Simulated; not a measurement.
# Dielectric response of Li2Se (111) films, part 2 of 4

How well do thin antifluorite Li2Se (111) films screen a perpendicular field?

Plane-wave DFT, PBE, built-in PAW (the session's first sound run).

So far. Step 2 (Relaxation, 6 atoms, units 2): The gap is 3.23 eV, with the valence edge 4.71 eV and the conduction edge 1.48 eV under the upper vacuum level.

### Step 3. Single point, 6 atoms, units 2, field 0.05 V/Å

A sawtooth potential applies the field, turning back in the middle of the vacuum. With the dipole correction the typed value is the field outside the slab. The induced dipole is small, so the SCF threshold is tight.

input.yaml reads:

```yaml
crystal:
  lattice:
    - [4.2426406861, -2.9e-09, 0.0]
    - [-2.1213203406, 3.6742346148, 0.0]
    - [0.0, 0.0, 23.1961524227]
  atoms:
    - { symbol: Li, position: [0.6666666667, 0.3333333333, 0.3963459065] }
    - { symbol: Se, position: [0.3333333333, 0.6666666667, 0.4237395769] }
    - { symbol: Li, position: [0.0, 0.0, 0.4642777238] }
    - { symbol: Li, position: [0.3333333333, 0.6666666667, 0.5357222751] }
    - { symbol: Se, position: [0.0, 0.0, 0.5762604227] }
    - { symbol: Li, position: [0.6666666667, 0.3333333333, 0.6036540951] }
kpoints:
  mp_grid: { grid: [6, 6, 1] }
hamiltonian:
  xc: pbe
scf:
  occupations: { method: fixed }
  convergence: { dr2_threshold: 1.0e-10 }
efield:
  axis: 3
  dipole_correction: true
  ramp_position: 0.97
  ramp_width: 0.06
  amplitude: 0.05
output:
  write_potential: true
  write_density: true
  volumetric_format: npy
```

Started as:

```sh
$ dft run input.yaml --threads 4 --pin off --max-ram 12288MiB --backend cpu --events-out ev --progress --plain --runs-dir out
```

Numbers of over 12 decimals in the logs are rounded to 6 here.

What it wrote:

```text
[...]
Crystal: 6 atoms, lattice volume = 361.592 Å³
Basis set: ecut = 420 eV, 7043 PW (Γ)
Bands: 28, of which v1, the nominal top of the filled ones, is band 22 counted from 1 (21 counted from 0)
Symmetry: 6 space group operations
k-points: 7 of 36 (time reversal used)
[...]
SCF iter   1: F=—  HF=-11765.203729 eV  |F-HF|=—  |Δ(HF+E_count)|=         —  Δρ=1.63e-2  dr2=3.62e0  ethr=3.10e-3  p=0.032 e·Å  D=1.60e-2 V/Å  ΔV_dip=-0.37 eV  dr2_dipole=1.53e-4  V_vac-E_F(+/−)=9.62/8.93 eV  ⟨swp⟩=5.6  Hψ=805  notcnv=0  defer=26
[...]
SCF iter  12: F=-11763.977942 eV  HF=-11763.977942 eV  |F-HF|=6.55e-11  |Δ(HF+E_count)|=  5.58e-10  Δρ=6.15e-8  dr2=8.19e-12  ethr=1.00e-12  p=0.025 e·Å  D=1.27e-2 V/Å  ΔV_dip=-0.30 eV  dr2_dipole=3.05e-15  V_vac-E_F(+/−)=5.08/4.31 eV  ⟨swp⟩=15.3  Hψ=909  notcnv=0
SCF 1 converged in 12 iterations: F = -11763.977942 eV  dr2 = 8.19e-12
[...]
WARN: The output density's exchange-correlation potential varies sharply where the density is thin. Do not read a vacuum level from v_tot or v_xc, or from such a field of the output density. On a cell that repeats whose density bears no net charge and no dipole along the vacuum's axis use v_es (v_loc + v_h of the components); under efield.dipole_correction with no amplitude use v_es + v_field, which holds any externa [...]
SCF converged after 12 iterations
[...]
Free energy (F): -11763.977942 eV
[...]
Internal energy: -11763.977942 eV  (E = F + TS)
E sigma→0 (E₀):  -11763.977942 eV
Fermi energy:    -2.304922 eV
Dipole field:    D = 0.012742 V/Å  (p = 0.025462 e·Å, saw-weighted, corrected)
Work function:   not extracted (applied field tilts the vacuum); planar V_es + V_field profile in the machine report
[...]
--- Band table (eV; the first three rows and the last of 7) ---
  k-point 0: bands = [... 18 lower, -2.5475, -2.5475, -2.3049, -2.3049, 0.9147, 1.6042, 2.2403, 2.6828, ... 2 higher]
  k-point 1: bands = [... 18 lower, -2.9826, -2.8192, -2.7226, -2.4865, 1.3783, 1.7918, 2.5763, 2.8879, ... 2 higher]
  k-point 2: bands = [... 18 lower, -3.5807, -3.2400, -2.8245, -2.6853, 1.6760, 2.2479, 2.5591, 3.2197, ... 2 higher]
  k-point 6: bands = [... 18 lower, -4.2139, -3.7273, -2.9819, -2.9481, 2.1851, 3.5041, 3.5313, 3.5387, ... 2 higher]
```

Run time: 2.7 s. Hardware: 4 threads of Arm Neoverse V1, shared host; peak memory 0.57 GiB.

In the SCF lines HF is the Harris–Foulkes energy and dr2 the Hartree energy of the density residual, in eV; the loop may stop once dr2 is under the threshold and the program's other checks hold. Hψ counts applications of the Hamiltonian.

Numbers from this step:

* gap on the k-mesh: 3.220 eV
* dipole along the normal: 0.02546 e·Å

The dipole is 0.0255 e·Å, and the gap on the mesh 3.220 eV.

### Step 4. Single point, 6 atoms, units 2, field -0.05 V/Å

Changes to input.yaml since step 3:

```diff
@@ -24,3 +24,3 @@
   ramp_width: 0.06
-  amplitude: 0.05
+  amplitude: -0.05
 output:
```

What it wrote:

```text
[...]
Crystal: 6 atoms, lattice volume = 361.592 Å³
Basis set: ecut = 420 eV, 7043 PW (Γ)
Bands: 28, of which v1, the nominal top of the filled ones, is band 22 counted from 1 (21 counted from 0)
Symmetry: 6 space group operations
k-points: 7 of 36 (time reversal used)
[...]
k-point 0: bands = [... 18 lower, -2.5475, -2.5475, -2.3049, -2.3049, 0.9147, 1.6042, 2.2403, 2.6828, ... 2 higher]
  k-point 1: bands = [... 18 lower, -2.9826, -2.8192, -2.7226, -2.4865, 1.3783, 1.7918, 2.5763, 2.8879, ... 2 higher]
  k-point 2: bands = [... 18 lower, -3.5807, -3.2400, -2.8245, -2.6853, 1.6760, 2.2479, 2.5591, 3.2197, ... 2 higher]
  k-point 6: bands = [... 18 lower, -4.2139, -3.7273, -2.9819, -2.9481, 2.1851, 3.5041, 3.5313, 3.5387, ... 2 higher]
[key lines of the parts left out:]
SCF converged after 12 iterations
Free energy (F): -11763.977942 eV
Fermi energy:    -2.304921 eV
Dipole field:    D = -0.012742 V/Å  (p = -0.025463 e·Å, saw-weighted, corrected)
```

Elapsed: 2.7 s, on 4 threads; peak memory 0.57 GiB.

The dipole is -0.0255 e·Å, and the gap on the mesh 3.220 eV.

### Step 5. Response with the atoms held, 6 atoms, units 2

This step: plane-wave DFT, PBE, built-in PAW; response to a field along the normal, atoms held.

The two fields give this film's response with the atoms held: the electronic part.

This step gave:

- equivalent conductor thickness p/(ε₀AE): 5.911 Å
- distance between the outer atoms: 4.809 Å
- thickness: 6.928 Å

Local field over the applied field, running mean. From the potentials at -0.05 and 0.05 V/Å; running mean over 3.464 Å, taken twice. Local field over applied field against z:

```tsv
z (Å)	local field over applied field
5	0.980
6	0.916
7	0.779
8	0.582
9	0.391
10	0.264
11	0.213
12	0.210
13	0.249
14	0.360
15	0.542
16	0.744
17	0.895
18	0.972
```

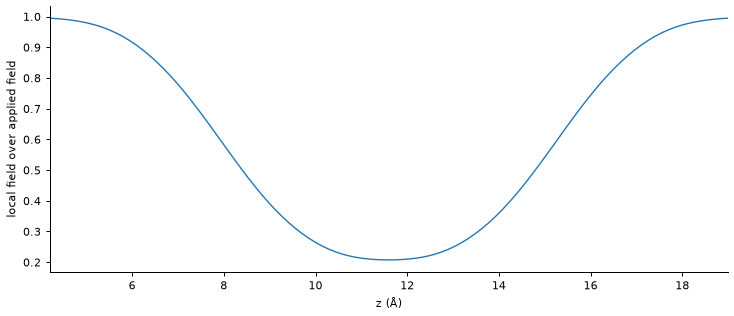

Local field over applied field against z.

Electrons, planar mean, per unit field. Induced electron density against z:

```tsv
z (Å)	induced electron density (e/Å³ per V/Å)
5	1.4e-5
6	1.0e-4
7	6.0e-4
8	0.00245
9	0.00220
10	-9.8e-5
11	-0.00266
12	0.00208
13	2.8e-4
14	-0.00116
15	-0.00292
16	-8.3e-4
17	-1.5e-4
18	-2.1e-5
```

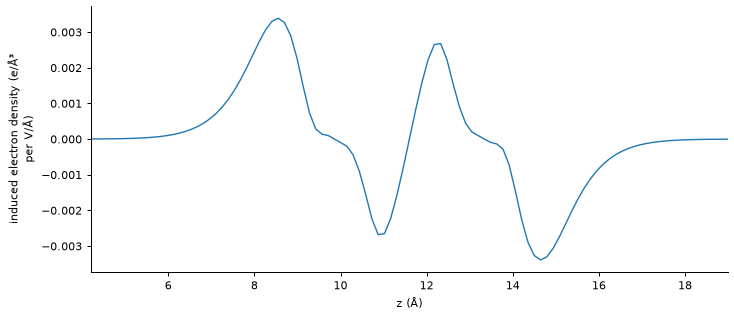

Induced electron density against z.

By hand: between -0.05 and 0.05 V/Å the dipole changes by 0.05092 e·Å, a slope of 0.5092 e·Å²/V. A perfect conductor of thickness t has p = ε₀AEt, so t = 180.95 × 0.5092 / 15.588 = 5.91 Å (e/ε₀ = 180.95 V·Å, A in Å²).

The induced dipole is that of a conductor 5.91 Å thick.

### Step 6. Field on, atoms free, 6 atoms, field 0.05 V/Å

This step: plane-wave DFT, PBE, built-in PAW.

Now the atoms may follow the field. A weak field makes forces of meV/Å to tens of meV/Å, so the force tolerance is set well below the usual one.

Changes to input.yaml since step 4:

```diff
@@ -24,3 +24,6 @@
   ramp_width: 0.06
-  amplitude: -0.05
+  amplitude: 0.05
+relax:
+  f_tol: 0.0006
+  max_steps: 70
 output:
```

What it wrote:

```text
[...]
Crystal: 6 atoms, lattice volume = 361.592 Å³
Basis set: ecut = 420 eV, 7043 PW (Γ), exchange–correlation on 60×60×320 points (8 copies of the dense FFT grid, shifted against one another)
Bands: 28, of which v1, the nominal top of the filled ones, is band 22 counted from 1 (21 counted from 0)
Symmetry: 6 space group operations
k-points: 7 of 36 (time reversal used)
[...]
SCF iter   1: F=—  HF=-11765.203790 eV  |F-HF|=—  |Δ(HF+E_count)|=         —  Δρ=1.63e-2  dr2=3.62e0  ethr=3.10e-3  p=0.032 e·Å  D=1.60e-2 V/Å  ΔV_dip=-0.37 eV  dr2_dipole=1.53e-4  V_vac-E_F(+/−)=9.62/8.93 eV  ⟨swp⟩=5.6  Hψ=805  notcnv=0  defer=26
[...]
SCF iter  12: F=-11763.978023 eV  HF=-11763.978023 eV  |F-HF|=4.47e-10  |Δ(HF+E_count)|=   1.88e-9  Δρ=6.13e-8  dr2=7.95e-12  ethr=1.00e-12  p=0.025 e·Å  D=1.27e-2 V/Å  ΔV_dip=-0.30 eV  dr2_dipole=3.22e-15  V_vac-E_F(+/−)=5.08/4.31 eV  ⟨swp⟩=6.1  Hψ=823  notcnv=0
SCF 1 converged in 12 iterations: F = -11763.978023 eV  dr2 = 7.95e-12
[...]
relax step   1: F+E_penalty+E_count = -11763.97802316 eV  Δ(F+E_penalty+E_count) = +0.000e0 eV  max|allowed force component| = 2.092e-2 eV/Å  Δτ_max = 0.0000 Å  (12 SCF iters, accepted)
[...]
SCF iter   7: F=-11763.978133 eV  HF=-11763.978133 eV  |F-HF|=1.11e-10  |Δ(HF+E_count)|=   2.20e-9  Δρ=1.22e-7  dr2=4.30e-11  ethr=1.00e-12  p=0.033 e·Å  D=1.63e-2 V/Å  ΔV_dip=-0.38 eV  dr2_dipole=2.38e-12  V_vac-E_F(+/−)=5.04/4.36 eV  ⟨swp⟩=7.6  Hψ=985  notcnv=0
SCF 2 converged in 7 iterations: F = -11763.978133 eV  dr2 = 4.30e-11
relax step   2: F+E_penalty+E_count = -11763.97813339 eV  Δ(F+E_penalty+E_count) = -1.102e-4 eV  max|allowed force component| = 8.011e-3 eV/Å  Δτ_max = 0.0063 Å  (7 SCF iters, accepted)
SCF iter   1: F=—  HF=-11763.978225 eV  |F-HF|=—  |Δ(HF+E_count)|=         —  Δρ=2.69e-5  dr2=2.42e-5  ethr=5.41e-7  p=0.033 e·Å  D=1.63e-2 V/Å  ΔV_dip=-0.38 eV  dr2_dipole=1.13e-5  V_vac-E_F(+/−)=5.04/4.36 eV  ⟨swp⟩=2.3  Hψ=372  notcnv=0  defer=26
[...]
SCF iter   6: F=-11763.978152 eV  HF=-11763.978152 eV  |F-HF|=3.67e-10  |Δ(HF+E_count)|=   2.27e-9  Δρ=1.32e-7  dr2=4.06e-11  ethr=1.00e-12  p=0.031 e·Å  D=1.53e-2 V/Å  ΔV_dip=-0.36 eV  dr2_dipole=1.94e-13  V_vac-E_F(+/−)=5.05/4.34 eV  ⟨swp⟩=7.0  Hψ=933  notcnv=0
SCF 3 converged in 6 iterations: F = -11763.978152 eV  dr2 = 4.06e-11
relax step   3: F+E_penalty+E_count = -11763.97815177 eV  Δ(F+E_penalty+E_count) = -1.838e-5 eV  max|allowed force component| = 2.658e-5 eV/Å  Δτ_max = 0.0017 Å  (6 SCF iters, accepted)
NSCF: frozen V_eff on 7 k-points
the band table was solved once a step of the walk had ended and its energy, with any forces and stress, was formed, with the checks that follow a solve (1404 applications of the Hamiltonian). They found nothing against the state; the energy, forces and stress were not computed again (output.eigenvalues in the input reference)
SCF converged after 6 iterations
[...]
Free energy (F): -11763.978152 eV
[...]
Internal energy: -11763.978152 eV  (E = F + TS)
E sigma→0 (E₀):  -11763.978152 eV
Fermi energy:    -2.306215 eV
Dipole field:    D = 0.015311 V/Å  (p = 0.030596 e·Å, saw-weighted, corrected)
Work function:   not extracted (applied field tilts the vacuum); planar V_es + V_field profile in the machine report
[...]
--- Forces (eV/Å), atoms counted from 1 ---
  atom   1  Li     0.00000000     0.00000000    -0.00002186
  atom   2  Se     0.00000000     0.00000000     0.00001635
  atom   3  Li     0.00000000    -0.00000000     0.00002500
  atom   4  Li     0.00000000     0.00000000    -0.00000562
  atom   5  Se    -0.00000000    -0.00000000    -0.00002718
  atom   6  Li     0.00000000    -0.00000000     0.00000971
  max |Σ_I F_I| component: 3.61e-6 eV/Å
--- Band table (eV; the first three rows and the last of 7) ---
  k-point 0: bands = [... 18 lower, -2.5470, -2.5470, -2.3062, -2.3062, 0.9185, 1.6030, 2.2546, 2.6976, ... 2 higher]
  k-point 1: bands = [... 18 lower, -2.9837, -2.8190, -2.7231, -2.4875, 1.3862, 1.7848, 2.5923, 2.9026, ... 2 higher]
  k-point 2: bands = [... 18 lower, -3.5809, -3.2399, -2.8253, -2.6860, 1.6773, 2.2524, 2.5546, 3.2201, ... 2 higher]
  k-point 6: bands = [... 18 lower, -4.2202, -3.7279, -2.9710, -2.9598, 2.1848, 3.5212, 3.5232, 3.5326, ... 2 higher]
--- Relaxed structure (3 steps of the walk, 3 accepted, 0 SCFs on fresh bases) ---
  F+E_penalty+E_count = -11763.97815177 eV   max|allowed force component| = 2.658e-5 eV/Å
  atoms:
    - { symbol: Li, position: [0.666667, 0.333333, 0.396544] }
    - { symbol: Se, position: [0.333333, 0.666667, 0.423567] }
    - { symbol: Li, position: [0, 0, 0.464274] }
    - { symbol: Li, position: [0.333333, 0.666667, 0.535704] }
    - { symbol: Se, position: [0, 0, 0.576084] }
    - { symbol: Li, position: [0.666667, 0.333333, 0.603826] }
```

Elapsed: 5.1 s, on 4 threads; peak memory 0.59 GiB.

Hardly anything moved in the relaxation; the energy changed by under 0.2 meV an atom.

Numbers from this step:

* gap on the k-mesh: 3.225 eV
* dipole along the normal: 0.03060 e·Å

The relaxation took 3 steps and lowered the energy by 1.3e-4 eV; the largest force on the free atoms ends at 2.7e-5 eV/Å.

The dipole is 0.0306 e·Å, and the gap on the mesh 3.225 eV.

### Step 7. Field on, atoms free, 6 atoms, field -0.05 V/Å

The opposite sign, again from the field-free geometry; the difference of the two cancels what relaxes without a field.

Changes to input.yaml since step 6:

```diff
@@ -24,3 +24,3 @@
   ramp_width: 0.06
-  amplitude: 0.05
+  amplitude: -0.05
 relax:
```

What it wrote:

```text
[...]
Crystal: 6 atoms, lattice volume = 361.592 Å³
Basis set: ecut = 420 eV, 7043 PW (Γ), exchange–correlation on 60×60×320 points (8 copies of the dense FFT grid, shifted against one another)
Bands: 28, of which v1, the nominal top of the filled ones, is band 22 counted from 1 (21 counted from 0)
Symmetry: 6 space group operations
k-points: 7 of 36 (time reversal used)
[...]
F+E_penalty+E_count = -11763.97815177 eV   max|allowed force component| = 2.623e-5 eV/Å
  atoms:
    - { symbol: Li, position: [0.666667, 0.333333, 0.396174] }
    - { symbol: Se, position: [0.333333, 0.666667, 0.423916] }
    - { symbol: Li, position: [0, 0, 0.464296] }
    - { symbol: Li, position: [0.333333, 0.666667, 0.535726] }
    - { symbol: Se, position: [0, 0, 0.576433] }
    - { symbol: Li, position: [0.666667, 0.333333, 0.603456] }
[key lines of the parts left out:]
SCF converged after 6 iterations
Free energy (F): -11763.978152 eV
Fermi energy:    -2.306215 eV
Dipole field:    D = -0.015311 V/Å  (p = -0.030596 e·Å, saw-weighted, corrected)
```

The job ended after 5.1 s (4 threads; peak memory 0.6 GiB).

No atom moved by 0.005 Å in the relaxation.

The relaxation took 3 steps and lowered the energy by 1.3e-4 eV; the largest force on the free atoms ends at 2.6e-5 eV/Å.

The dipole is -0.0306 e·Å, and the gap on the mesh 3.225 eV.

### Step 8. Response with the atoms relaxed, 6 atoms, units 2

This step: plane-wave DFT, PBE, built-in PAW; response to a field along the normal, atoms relaxed.

The two relaxed runs give the static response.

This step gave:

| Item | Value |
| --- | --- |
| equivalent conductor thickness p/(ε₀AE) | 7.103 Å |
| distance between the outer atoms | 4.808 Å |

Local field over the applied field, running mean. From the potentials at -0.05 and 0.05 V/Å; running mean over 3.464 Å, taken twice. The local field over applied field by z:

```tsv
z (Å)	local field over applied field
6	0.876
8	0.467
10	0.171
12	0.112
14	0.206
16	0.651
18	0.972
```

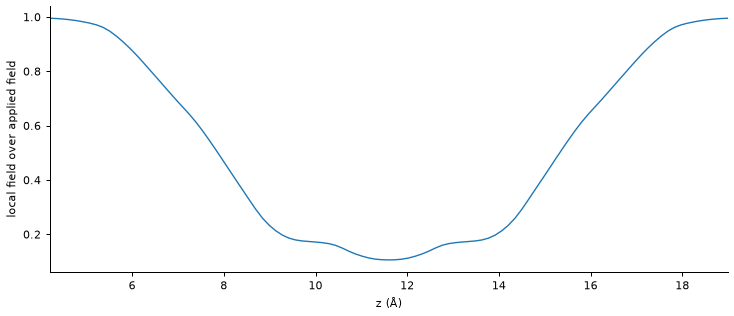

Local field over applied field against z.

The induced dipole is that of a conductor 7.10 Å thick.

### Step 9. Relaxation, 9 atoms, units 3

This step: plane-wave DFT, PBE, built-in PAW.

System of this step: Li2Se (111), 3 units. The cell holds 9 atoms: 6 Li and 3 Se. Cell: a = 4.243 Å, b = 4.243 Å, c = 26.660 Å, α = 90.0°, β = 90.0°, γ = 120.0°. It derives from Li2Se (antifluorite Li2Se). Vacuum lies along c.

The next thickness, treated alike, so that differences show the interior and the faces cancel.

input.yaml reads:

```yaml
crystal:
  lattice:
    - [4.24264069, 0.0, 0.0]
    - [-2.12132034, 3.67423461, 0.0]
    - [0.0, 0.0, 26.6602540378]
  atoms:
    - { symbol: Li, position: [0.66666667, 0.33333333, 0.3375811794] }
    - { symbol: Se, position: [0.33333333, 0.66666667, 0.3700649435] }
    - { symbol: Li, position: [0.0, 0.0, 0.4025487076] }
    - { symbol: Li, position: [0.33333333, 0.66666667, 0.4675162359] }
    - { symbol: Se, position: [0.0, 0.0, 0.5] }
    - { symbol: Li, position: [0.66666667, 0.33333333, 0.5324837641] }
    - { symbol: Li, position: [0.0, 0.0, 0.5974512924] }
    - { symbol: Se, position: [0.66666667, 0.33333333, 0.6299350565] }
    - { symbol: Li, position: [0.33333333, 0.66666667, 0.6624188206] }
kpoints:
  mp_grid: { grid: [6, 6, 1] }
hamiltonian:
  xc: pbe
scf:
  occupations: { method: fixed }
  convergence: { dr2_threshold: 1.0e-09 }
efield:
  axis: 3
  dipole_correction: true
  ramp_position: 0.97
  ramp_width: 0.06
relax:
  f_tol: 0.003
  max_steps: 100
output:
  eigenvalues: true
  write_potential: true
  write_density: true
  volumetric_format: npy
  elf: true
```

What it wrote:

```text
[...]
Crystal: 9 atoms, lattice volume = 415.592 Å³
Basis set: ecut = 420 eV, 8087 PW (Γ), exchange–correlation on 60×60×360 points (8 copies of the dense FFT grid, shifted against one another)
Bands: 42, of which v1, the nominal top of the filled ones, is band 33 counted from 1 (32 counted from 0)
Symmetry: 6 space group operations
[...]
- { symbol: Li, position: [0.333333, 0.666667, 0.466896] }
    - { symbol: Se, position: [0, 0, 0.500000] }
    - { symbol: Li, position: [0.666667, 0.333333, 0.533104] }
    - { symbol: Li, position: [-3.1309478358833682e-19, -3.1309478358833793e-19, 0.596778] }
    - { symbol: Se, position: [0.666667, 0.333333, 0.631341] }
    - { symbol: Li, position: [0.333333, 0.666667, 0.655338] }
[key lines of the parts left out:]
SCF converged after 7 iterations
Free energy (F): -17646.241598 eV
Fermi energy:    -1.509742 eV
Dipole field:    D = 0.000000 V/Å  (p = 0.000000 e·Å, saw-weighted, corrected)
Work function:   Φ+ = 4.6364 eV   Φ− = 4.6364 eV
```

Run time: 22 s. Hardware: 4 threads; peak memory 0.76 GiB; 84 s of CPU time.

Step by step:

```tsv
step	energy less that of the first step (eV)	largest force component (eV/Å)
1	0.0000	0.3971
2	-0.0702	0.1422
3	-0.0786	0.0211
4	-0.0790	0.0066
5	-0.0790	0.0006
```

Forces are held to the 6 operations that the run works with; a distortion that breaks them can't arise in this run.

The atoms that moved most (Å):

```tsv
atom	dx	dy	dz	length
Li1	0.000	0.000	0.189	0.189
Li9	0.000	0.000	-0.189	0.189
Se8	0.000	0.000	0.037	0.037
Se2	0.000	0.000	-0.037	0.037
Li7	0.000	0.000	-0.018	0.018
Li3	0.000	0.000	0.018	0.018
Li4	0.000	0.000	-0.017	0.017
Li6	0.000	0.000	0.017	0.017
```

The relaxation took 5 steps and lowered the energy by 0.079 eV; the largest force on the free atoms ends at 6.3e-4 eV/Å.

The gap is 3.22 eV, with the valence edge 4.64 eV and the conduction edge 1.42 eV under the upper vacuum level.

### Step 10. Atoms held, 9 atoms, units 3, field 0.05 V/Å

input.yaml reads:

```yaml
crystal:
  lattice:
    - [4.2426406861, -2.9e-09, 0.0]
    - [-2.1213203406, 3.6742346148, 0.0]
    - [0.0, 0.0, 26.6602540378]
  atoms:
    - { symbol: Li, position: [0.6666666667, 0.3333333333, 0.3446618159] }
    - { symbol: Se, position: [0.3333333333, 0.6666666667, 0.3686589548] }
    - { symbol: Li, position: [0.0, 0.0, 0.4032218826] }
    - { symbol: Li, position: [0.3333333333, 0.6666666667, 0.4668964153] }
    - { symbol: Se, position: [0.0, 0.0, 0.5000000009] }
    - { symbol: Li, position: [0.6666666667, 0.3333333333, 0.5331035836] }
    - { symbol: Li, position: [0.0, 0.0, 0.5967781161] }
    - { symbol: Se, position: [0.6666666667, 0.3333333333, 0.6313410466] }
    - { symbol: Li, position: [0.3333333333, 0.6666666667, 0.6553381841] }
kpoints:
  mp_grid: { grid: [6, 6, 1] }
hamiltonian:
  xc: pbe
scf:
  occupations: { method: fixed }
  convergence: { dr2_threshold: 1.0e-10 }
efield:
  axis: 3
  dipole_correction: true
  ramp_position: 0.97
  ramp_width: 0.06
  amplitude: 0.05
output:
  write_potential: true
  write_density: true
  volumetric_format: npy
```

What it wrote:

```text
[...]
Crystal: 9 atoms, lattice volume = 415.592 Å³
Basis set: ecut = 420 eV, 8087 PW (Γ)
Bands: 42, of which v1, the nominal top of the filled ones, is band 33 counted from 1 (32 counted from 0)
Symmetry: 6 space group operations
k-points: 7 of 36 (time reversal used)
[...]
k-point 0: bands = [... 29 lower, -1.7088, -1.7088, -1.5064, -1.5064, 1.6914, 2.1130, 2.8178, 3.2065, ... 5 higher]
  k-point 1: bands = [... 29 lower, -2.1496, -1.9383, -1.8280, -1.6639, 2.1472, 2.3908, 3.1578, 3.4323, ... 5 higher]
  k-point 2: bands = [... 29 lower, -2.3816, -2.3228, -1.9739, -1.9131, 2.3148, 2.8190, 3.0942, 3.4411, ... 5 higher]
  k-point 6: bands = [... 29 lower, -3.0519, -2.5769, -2.2391, -2.1695, 3.1258, 3.1901, 3.8978, 4.6010, ... 5 higher]
[key lines of the parts left out:]
SCF converged after 12 iterations
Free energy (F): -17646.242521 eV
Fermi energy:    -1.506432 eV
Dipole field:    D = 0.016115 V/Å  (p = 0.037011 e·Å, saw-weighted, corrected)
```

Elapsed: 4.7 s, on 4 threads; peak memory 0.7 GiB.

The dipole is 0.0370 e·Å, and the gap on the mesh 3.198 eV.

(Continued in part 3 of 4.)

[Logs are printed without paths, hosts, clocks, repeated set-up lines and the standing remarks that a program may print on its own settings, such as how far it seeks lower states.]

[Hosts, paths, dates, database ids (printed as entryN), source tags and the programs' standing remarks are cut or masked in the printed files.]

[Maps of the electrostatic potential energy from the program leave out the sawtooth potential of an applied field or a dipole correction, so their vacuum need not be flat; planar profiles and work functions include it.]
